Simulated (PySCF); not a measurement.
CH₅FOSi, SMILES CO[SiH2]F, geometry in Å:

```xyz
9

C     -1.4033    -0.0611    -0.6659
O     -0.1519     0.5723    -0.6902
Si     1.2264     0.0074     0.0031
F      1.7750    -1.2866    -0.8074
H     -2.1789     0.6773    -0.9175
H     -1.6383    -0.4798     0.3300
H     -1.4528    -0.8794    -1.4041
H      2.2340     1.0866    -0.0956
H      0.9649    -0.4498     1.3963
```

Simulated rotational absorption lines between 26 and 40 GHz at 3 K: rigid rotor with the equilibrium constants and dipole of one optimised conformer (PBE0-D3(BJ)/def2-SVP, PySCF 2.14.0), commonest isotopes; no centrifugal distortion, hyperfine structure, internal rotation or nuclear-spin weights; lines within 1 MHz of each other are summed. Lines of different type are drawn apart.

Question: What are the rotational constants, and what kind of rotor is it?

Answer: Rotational constants A, B, C = 12.77, 3.754, 3.215 GHz; Ray's κ = −0.89, an asymmetric top on the prolate side.

Question: Assign the strongest lines, as J(Ka,Kc).

Answer:
```csv
GHz,upper,lower,type,relative intensity
34.39,"5(0,5)","4(0,4)",a,1.00
36.09,"5(1,4)","4(1,3)",a,0.86
27.65,"4(0,4)","3(0,3)",a,0.85
33.40,"5(1,5)","4(1,4)",a,0.82
28.91,"4(1,3)","3(1,2)",a,0.72
26.75,"4(1,4)","3(1,3)",a,0.66
```

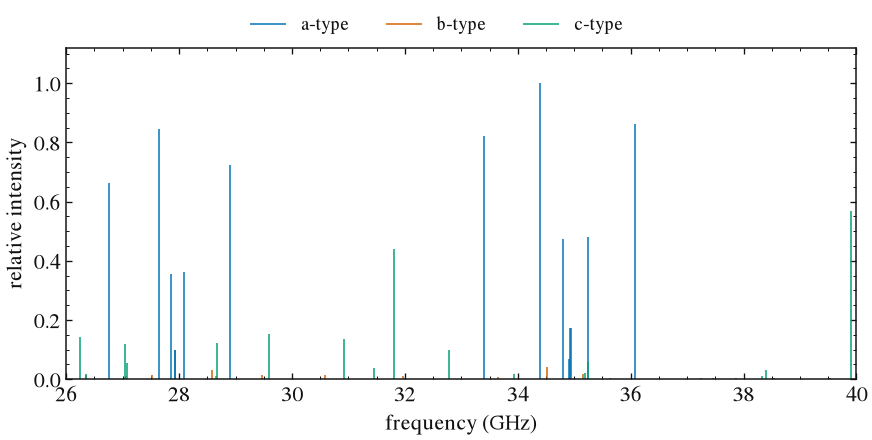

Known limits of this run: coarse grid, loose stop and no frequency check, small forces are noise and the end may be a saddle.

Run time: the PBE0-D3(BJ)/def2-SVP geometry optimisation behind this (9 atoms in its input) took 23 s (wall time) on one thread of Arm Neoverse V2, with a peak memory of 0.35 GiB. The host was shared with other jobs.
